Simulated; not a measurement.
**Nudged elastic band of BNH$_{5}$O$_{2}$F**

- system: BNH$_{5}$O$_{2}$F
- method: RKS BLYP-D4/cc-pVDZ

It belongs to a series of runs on one base structure; here: band between the two ends. Figures and captions count atoms from 1; the log counts them from 0 in places.

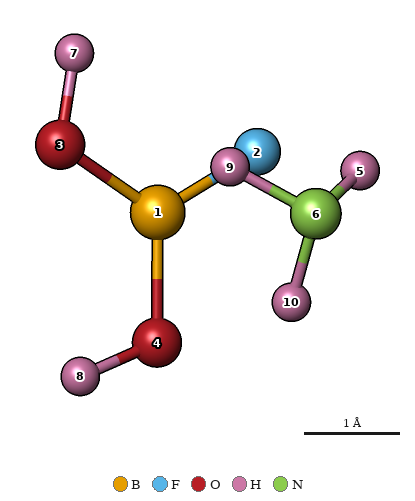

**Figure 1.** The input geometry (ball-and-stick view, seen at a tilt; atoms are numbered from 1 in the order of the input).

Results in brief

```json
{"quantity": "outcome", "value": "converged"}
{"quantity": "highest image above the start", "value": "0.975 eV"}
{"quantity": "highest image above the end", "value": "0.688 eV"}
{"quantity": "hardware", "value": "2 threads of Intel Xeon (Granite Rapids), 16 GiB of memory available, shared host"}
{"quantity": "wall time", "value": "90 s (CPU time 2.8 min)"}
{"quantity": "peak memory", "value": "0.15 GiB"}
```

Notes

Whether the highest image is a saddle point, and of what order, was not checked.

Input file
```yaml
crystal:
  periodic: [false, false, false]
  atoms:
    - { symbol: B, position_ang: [-0.291021, 0.314645, -0.985548] }
    - { symbol: F, position_ang: [0.621944, -0.454533, -1.639457] }
    - { symbol: O, position_ang: [0.035737, 1.580898, -0.553194] }
    - { symbol: O, position_ang: [-1.547104, -0.204988, -0.815344] }
    - { symbol: H, position_ang: [1.176003, -1.330788, 0.705502] }
    - { symbol: "N", position_ang: [0.687722, -1.007414, 1.555467] }
    - { symbol: H, position_ang: [0.959896, 1.804637, -0.779277] }
    - { symbol: H, position_ang: [-2.130033, 0.436502, -0.362944] }
    - { symbol: H, position_ang: [0.796863, 0.018781, 1.538363] }
    - { symbol: H, position_ang: [-0.309805, -1.157941, 1.336631] }
basis:
  gaussian: { orbitals: cc-pVDZ }
hamiltonian:
  xc: blyp
  dispersion: d4
neb:
  order_check: false
  images: 7
  f_tol: 0.03
  max_iterations: 60
  final_atoms:
    - { symbol: B, position_ang: [-0.64428784, 0.28653346, -0.02456409] }
    - { symbol: F, position_ang: [2.13631801, -0.40511567, -0.84700945] }
    - { symbol: O, position_ang: [-0.04741393, 1.23253083, -0.82036346] }
    - { symbol: O, position_ang: [-2.01040311, 0.10320656, -0.01197232] }
    - { symbol: H, position_ang: [1.44541569, -0.79263368, -0.25483229] }
    - { symbol: "N", position_ang: [0.17984114, -0.61977227, 0.80755734] }
    - { symbol: H, position_ang: [0.90707073, 0.99588265, -0.93794096] }
    - { symbol: H, position_ang: [-2.43166582, 0.65998129, -0.69738783] }
    - { symbol: H, position_ang: [0.81018714, -0.13070882, 1.45618805] }
    - { symbol: H, position_ang: [-0.34486, -1.33010535, 1.33052401] }
  initial_path:
    images:
      - { positions_ang: [[-0.291021, 0.314645, -0.985548], [0.621944, -0.454533, -1.639457], [0.035737, 1.580898, -0.553194], [-1.547104, -0.204988, -0.815344], [1.176003, -1.330788, 0.705502], [0.687722, -1.007414, 1.555467], [0.959896, 1.804637, -0.779277], [-2.130033, 0.436502, -0.362944], [0.796863, 0.018781, 1.538363], [-0.309805, -1.157941, 1.336631]] }
      - { positions_ang: [[-0.29804274, 0.29921281, -0.82429358], [0.64824081, -0.5268781, -1.53247867], [0.03852635, 1.57150183, -0.55034465], [-1.55801607, -0.20054128, -0.72946263], [1.12252059, -1.27296497, 0.50863533], [0.63004051, -0.90485522, 1.42855392], [0.96614619, 1.78035728, -0.7326823], [-2.13066201, 0.41811819, -0.5307933], [0.85747129, 0.00105656, 1.56949064], [-0.27602292, -1.16520809, 1.39357422]] }
      - { positions_ang: [[-0.30506448, 0.28378062, -0.66303915], [0.67453761, -0.59922321, -1.42550033], [0.04131571, 1.56210566, -0.54749531], [-1.56892814, -0.19609456, -0.64358126], [1.06903818, -1.21514195, 0.31176867], [0.57235902, -0.80229643, 1.30164085], [0.97239638, 1.75607755, -0.68608759], [-2.13129102, 0.39973438, -0.69864259], [0.91807958, -0.01666788, 1.60061828], [-0.24224085, -1.17247519, 1.45051743]] }
      - { positions_ang: [[-0.31208621, 0.26834843, -0.50178473], [0.70083442, -0.67156831, -1.318522], [0.04410506, 1.55270949, -0.54464596], [-1.57984022, -0.19164784, -0.55769989], [1.01555577, -1.15731892, 0.114902], [0.51467754, -0.69973765, 1.17472777], [0.97864656, 1.73179783, -0.63949289], [-2.13192003, 0.38135057, -0.86649189], [0.97868787, -0.03439232, 1.63174592], [-0.20845877, -1.17974228, 1.50746065]] }
      - { positions_ang: [[-0.31910795, 0.25291625, -0.34053031], [0.72713123, -0.74391341, -1.21154366], [0.04689442, 1.54331332, -0.54179661], [-1.59075229, -0.18720112, -0.47181852], [0.96207336, -1.0994959, -0.08196466], [0.45699605, -0.59717887, 1.0478147], [0.98489675, 1.7075181, -0.59289819], [-2.13254904, 0.36296676, -1.03434119], [1.03929616, -0.05211676, 1.66287356], [-0.1746767, -1.18700937, 1.56440387]] }
      - { positions_ang: [[-0.40040292, 0.26132055, -0.26153875], [1.07942792, -0.65921398, -1.12041011], [0.02331733, 1.46561769, -0.61143832], [-1.69566499, -0.1145992, -0.35685697], [1.08290894, -1.02278034, -0.12518157], [0.38770732, -0.60282722, 0.98775036], [0.96544025, 1.52960924, -0.67915888], [-2.20732823, 0.43722039, -0.95010285], [0.98201891, -0.07176478, 1.61120219], [-0.21722252, -1.22278337, 1.5059339]] }
      - { positions_ang: [[-0.48169789, 0.26972485, -0.1825472], [1.43172462, -0.57451454, -1.02927656], [-0.00025976, 1.38792207, -0.68108003], [-1.8005777, -0.04199728, -0.24189542], [1.20374453, -0.94606479, -0.16839848], [0.31841859, -0.60847557, 0.92768602], [0.94598374, 1.35170038, -0.76541957], [-2.28210743, 0.51147402, -0.86586451], [0.92474165, -0.09141279, 1.55953081], [-0.25976835, -1.25855736, 1.44746394]] }
      - { positions_ang: [[-0.56299286, 0.27812916, -0.10355565], [1.78402131, -0.4898151, -0.938143], [-0.02383684, 1.31022645, -0.75072175], [-1.90549041, 0.03060464, -0.12693387], [1.32458011, -0.86934923, -0.21161538], [0.24912987, -0.61412392, 0.86762168], [0.92652723, 1.17379151, -0.85168026], [-2.35688663, 0.58572765, -0.78162617], [0.8674644, -0.1110608, 1.50785943], [-0.30231418, -1.29433136, 1.38899397]] }
      - { positions_ang: [[-0.64428784, 0.28653346, -0.02456409], [2.13631801, -0.40511567, -0.84700945], [-0.04741393, 1.23253083, -0.82036346], [-2.01040311, 0.10320656, -0.01197232], [1.44541569, -0.79263368, -0.25483229], [0.17984114, -0.61977227, 0.80755734], [0.90707073, 0.99588265, -0.93794096], [-2.43166582, 0.65998129, -0.69738783], [0.81018714, -0.13070882, 1.45618805], [-0.34486, -1.33010535, 1.33052401]] }
```

Launched with:
```bash
dft run input.yaml --threads 2 --pin off --max-ram 3072MiB --backend cpu --events-out ev --progress --plain --runs-dir out
```

Log
```
Engine: dft, x86_64-unknown-linux-gnu
Functional definition: BLYP
  parameter beta = 0.0042
  parameter a = 0.04918
  parameter b = 0.132
  parameter c = 0.2533
  parameter d = 0.349
  exchange = b88_x(beta = beta)
  correlation = lyp_c(a = a, b = b, c = c, d = d)
1048 factors; their error is unknown
mean field evaluation 1: about -9046.5325 eV, gradient 9.3e1 eV
mean field evaluation 2: about -9004.2832 eV, gradient 1.6e2 eV
mean field evaluation 4: about -9061.4198 eV, gradient 1.3e1 eV
mean field evaluation 8: about -9061.6636 eV, gradient 5.2e-2 eV
mean field evaluation 16: about -9061.6021 eV, gradient 4.0e-5 eV
mean field -9061.60206071 eV, -333.0077335567 hartree, gradient 4.0e-5 eV, S^2 0.000000; 0 other end points of the search recorded, 0 dependent functions left out
the calculation of the forces begins
reference -9061.60236047 eV, -333.0077445727 hartree; 21, 21 occupied and 74, 74 virtual orbitals, 1048 factors
1048 factors; their error is unknown
mean field evaluation 32: about -9061.2905 eV, gradient 9.6e-4 eV
mean field -9061.29046904 eV, -332.9962827741 hartree, gradient 5.3e-5 eV, S^2 0.000000; 0 other end points of the search recorded, 0 dependent functions left out
[... from here on the field's lines of each further geometry are left out, up to the last ...]
NEB iter   1: max|band force component| = 9.298e0 eV/Å  barrier→ = 2.6519 eV  barrier← = 2.3651 eV  Δτ_max = 0.1977 Å  (249 SCF iters)
NEB iter   2: max|band force component| = 4.014e0 eV/Å  barrier→ = 1.2065 eV  barrier← = 0.9198 eV  Δτ_max = 0.1778 Å  (249 SCF iters)
NEB iter   3: max|band force component| = 2.643e0 eV/Å  barrier→ = 1.0040 eV  barrier← = 0.7172 eV  Δτ_max = 0.1930 Å  (220 SCF iters)
NEB iter   4: max|band force component| = 1.485e0 eV/Å  barrier→ = 0.9010 eV  barrier← = 0.6142 eV  Δτ_max = 0.1974 Å  (208 SCF iters)
NEB iter   5: max|band force component| = 1.536e0 eV/Å  barrier→ = 0.8327 eV  barrier← = 0.5460 eV  Δτ_max = 0.1006 Å  (210 SCF iters)
NEB iter   6: max|band force component| = 7.204e-1 eV/Å  barrier→ = 0.8040 eV  barrier← = 0.5172 eV  Δτ_max = 0.1704 Å  (206 SCF iters)
NEB iter   7: max|band force component| = 7.302e-1 eV/Å  barrier→ = 0.8437 eV  barrier← = 0.5569 eV  CI = image 5  Δτ_max = 0.1984 Å  (200 SCF iters)
NEB iter   8: max|band force component| = 1.861e0 eV/Å  barrier→ = 0.9409 eV  barrier← = 0.6542 eV  CI = image 5  Δτ_max = 0.1004 Å  (219 SCF iters)
NEB iter   9: max|band force component| = 4.972e-1 eV/Å  barrier→ = 0.9769 eV  barrier← = 0.6901 eV  CI = image 5  Δτ_max = 0.1114 Å  (207 SCF iters)
NEB iter  10: max|band force component| = 2.128e-1 eV/Å  barrier→ = 0.9836 eV  barrier← = 0.6968 eV  CI = image 5  Δτ_max = 0.1738 Å  (205 SCF iters)
NEB iter  11: max|band force component| = 2.272e-1 eV/Å  barrier→ = 0.9792 eV  barrier← = 0.6924 eV  CI = image 5  Δτ_max = 0.0881 Å  (197 SCF iters)
NEB iter  12: max|band force component| = 8.815e-1 eV/Å  barrier→ = 0.9766 eV  barrier← = 0.6898 eV  CI = image 5  Δτ_max = 0.0439 Å  (202 SCF iters)
NEB iter  13: max|band force component| = 1.645e-1 eV/Å  barrier→ = 0.9758 eV  barrier← = 0.6891 eV  CI = image 5  Δτ_max = 0.0895 Å  (195 SCF iters)
NEB iter  14: max|band force component| = 3.080e-1 eV/Å  barrier→ = 0.9752 eV  barrier← = 0.6885 eV  CI = image 5  Δτ_max = 0.0442 Å  (197 SCF iters)
NEB iter  15: max|band force component| = 6.816e-2 eV/Å  barrier→ = 0.9751 eV  barrier← = 0.6883 eV  CI = image 5  Δτ_max = 0.0204 Å  (198 SCF iters)
NEB iter  16: max|band force component| = 3.897e-2 eV/Å  barrier→ = 0.9750 eV  barrier← = 0.6883 eV  CI = image 5  Δτ_max = 0.0091 Å  (173 SCF iters)
the calculation of the forces begins
reference -9061.22994108 eV, -332.9940584126 hartree; 21, 21 occupied and 74, 74 virtual orbitals, 1048 factors
1048 factors; their error is unknown
mean field -9060.58707376 eV, -332.9704334742 hartree, gradient 8.5e-6 eV, S^2 0.000000; 1 other end points of the search recorded, 0 dependent functions left out
the calculation of the forces begins
reference -9060.58736648 eV, -332.9704442314 hartree; 21, 21 occupied and 74, 74 virtual orbitals, 1048 factors
NEB iter  17: max|band force component| = 1.925e-2 eV/Å  barrier→ = 0.9750 eV  barrier← = 0.6883 eV  CI = image 5  Δτ_max = 0.0000 Å  (372 SCF iters)
```

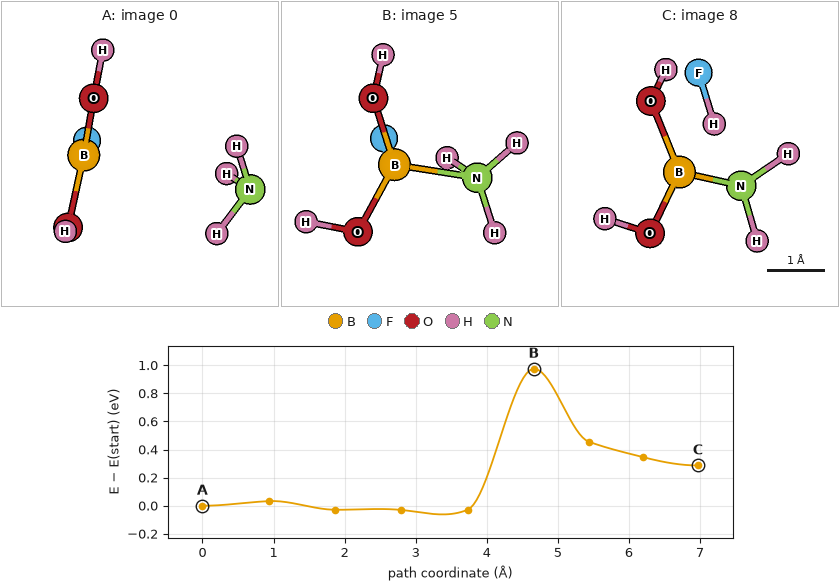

**Figure 2.** Images of the last band (counted from 0; ball-and-stick, seen at a tilt) above the energy along the path; the line is a cubic interpolation that uses the forces. The highest image is number 5, 0.975 eV above the start and 0.688 eV above the end (the climbing image); the end lies 0.287 eV above the start. The path is 6.97 Å long. The band converged in 17 iterations.

```
Total energy: -9060.92469036 eV, -332.9828406556 hartree
Atom 0 at    -0.331176     0.249493    -0.157274 Å, force    -0.002819     0.000564     0.002434 eV/Å
Atom 1 at     0.889887    -0.759869    -1.249551 Å, force    -0.000959     0.000550    -0.000491 eV/Å
Atom 2 at     0.033287     1.564200    -0.445479 Å, force     0.001930    -0.000938    -0.000446 eV/Å
Atom 3 at    -1.628278    -0.190573    -0.349559 Å, force     0.001982     0.001150    -0.001704 eV/Å
Atom 4 at     0.974381    -0.997137    -0.062137 Å, force     0.000179    -0.000234     0.000686 eV/Å
Atom 5 at     0.398221    -0.562617     0.960086 Å, force     0.002155    -0.000781    -0.000854 eV/Å
Atom 6 at     0.969562     1.611728    -0.717432 Å, force     0.000122     0.000395    -0.000082 eV/Å
Atom 7 at    -2.047412     0.321683    -1.067923 Å, force    -0.001727    -0.001023    -0.000204 eV/Å
Atom 8 at     0.948753    -0.012171     1.629063 Å, force    -0.000950     0.000479     0.000377 eV/Å
Atom 9 at    -0.207023    -1.224938     1.460405 Å, force     0.000086    -0.000162     0.000283 eV/Å
Dipole moment:     0.165033     0.036107     0.531341 e Å
this run last wrote the band of iteration 17 to [file]
```

The last band as extended XYZ (Å, eV, eV/Å)
```
10
Properties=species:S:1:pos:R:3:forces:R:3 image=0 energy=-9061.89942
B    -0.2910    0.3146   -0.9855    0.0156  -0.0100  -0.0092
F     0.6219   -0.4545   -1.6395   -0.0021   0.0016   0.0014
O     0.0357    1.5809   -0.5532   -0.0003   0.0044   0.0004
O    -1.5471   -0.2050   -0.8153   -0.0265   0.0136   0.0123
H     1.1760   -1.3308    0.7055    0.0013  -0.0025   0.0047
N     0.6877   -1.0074    1.5555   -0.0086   0.0002  -0.0112
H     0.9599    1.8046   -0.7793   -0.0039   0.0031   0.0028
H    -2.1300    0.4365   -0.3629    0.0169  -0.0114  -0.0086
H     0.7969    0.0188    1.5384   -0.0024  -0.0006   0.0026
H    -0.3098   -1.1579    1.3366    0.0100   0.0016   0.0048
10
Properties=species:S:1:pos:R:3:forces:R:3 image=1 energy=-9061.86634
B    -0.2581    0.3660   -0.9903   -0.0030  -0.0004  -0.0042
F     0.7747   -0.3309   -1.5375   -0.0068  -0.0057  -0.0035
O    -0.1005    1.6771   -0.6036    0.0089  -0.0058   0.0069
O    -1.4627   -0.2768   -0.8765   -0.0040   0.0032   0.0017
H     0.8037   -1.6018    0.6851    0.0173   0.0185  -0.0029
N     0.6613   -1.1152    1.5836    0.0064  -0.0098   0.0189
H     0.8039    1.9988   -0.7854    0.0101  -0.0111   0.0036
H    -2.1434    0.3239   -0.5153    0.0013   0.0059   0.0084
H     1.2345   -0.2603    1.5063   -0.0298   0.0223  -0.0127
H    -0.3133   -0.7811    1.5338   -0.0004  -0.0171  -0.0161
10
Properties=species:S:1:pos:R:3:forces:R:3 image=2 energy=-9061.92790
B    -0.2544    0.2968   -0.9176   -0.0132   0.0130   0.0107
F     0.6727   -0.4130   -1.6362    0.0028  -0.0050   0.0054
O    -0.0455    1.6380   -0.6302    0.0084  -0.0017  -0.0067
O    -1.5245   -0.2460   -0.8288   -0.0059  -0.0049  -0.0069
H     1.1016   -1.5116    0.7921    0.0047  -0.0018   0.0025
N     0.5389   -0.7014    1.0936   -0.0016   0.0039  -0.0075
H     0.8802    1.8827   -0.8197   -0.0015   0.0005   0.0025
H    -2.1321    0.4123   -0.4403    0.0051  -0.0015   0.0014
H     1.0687   -0.2551    1.8582    0.0016  -0.0014   0.0002
H    -0.3052   -1.1028    1.5291   -0.0004  -0.0011  -0.0016
10
Properties=species:S:1:pos:R:3:forces:R:3 image=3 energy=-9061.92932
B    -0.1905    0.1673   -0.6863   -0.0020   0.0064   0.0290
F     0.6023   -0.5383   -1.5920   -0.0048  -0.0108   0.0142
O     0.1034    1.5374   -0.4896    0.0183  -0.0081   0.0201
O    -1.5467   -0.2157   -0.6308   -0.0041  -0.0110   0.0353
H     1.3510   -1.2134    0.8337   -0.0036   0.0129  -0.0326
N     0.4704   -0.6884    0.9427   -0.0091  -0.0004   0.0076
H     0.9450    1.7585   -0.9317   -0.0012  -0.0023   0.0090
H    -2.0848    0.5655   -0.4008    0.0058  -0.0015  -0.0411
H     0.6034   -0.0156    1.7122   -0.0035   0.0172  -0.0301
H    -0.2534   -1.3577    1.2427    0.0041  -0.0022  -0.0115
10
Properties=species:S:1:pos:R:3:forces:R:3 image=4 energy=-9061.92748
B    -0.1958    0.1658   -0.4554    0.0449  -0.0237  -0.0976
F     0.5828   -0.4956   -1.4695   -0.0946   0.0892  -0.0701
O     0.1060    1.5593   -0.3443    0.0208  -0.0056   0.0310
O    -1.5732   -0.1963   -0.3708    0.0180  -0.0096  -0.0110
H     1.1423   -1.2968    0.5259    0.0592  -0.0938   0.1934
N     0.4485   -0.6503    0.9262    0.0183  -0.0268  -0.0103
H     0.9292    1.7364   -0.8387   -0.0202   0.0463  -0.0348
H    -2.0810    0.3700   -0.9822   -0.0096   0.0085   0.0238
H     0.9122   -0.0044    1.5794   -0.0170   0.0053  -0.0130
H    -0.2708   -1.1883    1.4296   -0.0197   0.0102  -0.0114
10
Properties=species:S:1:pos:R:3:forces:R:3 image=5 energy=-9060.92440
B    -0.3312    0.2495   -0.1573   -0.0028   0.0006   0.0024
F     0.8899   -0.7599   -1.2496   -0.0010   0.0006  -0.0005
O     0.0333    1.5642   -0.4455    0.0019  -0.0009  -0.0004
O    -1.6283   -0.1906   -0.3496    0.0020   0.0011  -0.0017
H     0.9744   -0.9971   -0.0621    0.0002  -0.0002   0.0007
N     0.3982   -0.5626    0.9601    0.0022  -0.0008  -0.0009
H     0.9696    1.6117   -0.7174    0.0001   0.0004  -0.0001
H    -2.0474    0.3217   -1.0679   -0.0017  -0.0010  -0.0002
H     0.9488   -0.0122    1.6291   -0.0009   0.0005   0.0004
H    -0.2070   -1.2249    1.4604    0.0001  -0.0002   0.0003
10
Properties=species:S:1:pos:R:3:forces:R:3 image=6 energy=-9061.44273
B    -0.5110    0.3409    0.0443   -0.0569   0.0298   0.0636
F     1.4124   -0.9061   -1.2982    0.1614  -0.0525  -0.0214
O    -0.0291    1.5079   -0.5193   -0.0160  -0.0176  -0.0254
O    -1.7666   -0.1258   -0.2745   -0.0473   0.0255   0.0328
H     1.1287   -0.9851   -0.3644    0.0441  -0.0003  -0.0961
N     0.2704   -0.4758    0.9810   -0.0387   0.0289   0.0060
H     0.9431    1.4872   -0.6184   -0.0046  -0.0463   0.0258
H    -2.1171    0.3641   -1.0443   -0.0250   0.0205   0.0147
H     0.9125    0.0047    1.6184   -0.0055   0.0047  -0.0071
H    -0.2432   -1.2121    1.4756   -0.0115   0.0072   0.0070
10
Properties=species:S:1:pos:R:3:forces:R:3 image=7 energy=-9061.55362
B    -0.5958    0.3248    0.0354   -0.0135  -0.0018  -0.0023
F     1.8371   -0.6474   -1.1139    0.0686   0.0404   0.0309
O    -0.0279    1.3907   -0.6299    0.0019  -0.0209  -0.0199
O    -1.9161   -0.0193   -0.1568   -0.0270   0.0221   0.0242
H     1.2878   -0.8831   -0.3360    0.0250   0.0151   0.0035
N     0.2055   -0.5389    0.9139   -0.0095  -0.0100  -0.0118
H     0.9283    1.2094   -0.7728    0.0003  -0.0512  -0.0303
H    -2.2832    0.4887   -0.9078   -0.0299   0.0250   0.0271
H     0.8692   -0.0641    1.5357   -0.0046  -0.0122  -0.0156
H    -0.3048   -1.2611    1.4325   -0.0112  -0.0064  -0.0058
10
Properties=species:S:1:pos:R:3:forces:R:3 image=8 energy=-9061.61266
B    -0.6443    0.2865   -0.0246   -0.0100  -0.0025   0.0263
F     2.1363   -0.4051   -0.8470   -0.0040  -0.0005  -0.0046
O    -0.0474    1.2325   -0.8204    0.0048  -0.0127  -0.0062
O    -2.0104    0.1032   -0.0120   -0.0016   0.0044  -0.0059
H     1.4454   -0.7926   -0.2548    0.0028   0.0018   0.0102
N     0.1798   -0.6198    0.8076    0.0209   0.0029  -0.0071
H     0.9071    0.9959   -0.9379    0.0057   0.0124  -0.0058
H    -2.4317    0.6600   -0.6974   -0.0039  -0.0001  -0.0011
H     0.8102   -0.1307    1.4562   -0.0113  -0.0089  -0.0053
H    -0.3449   -1.3301    1.3305   -0.0035   0.0031  -0.0004
```
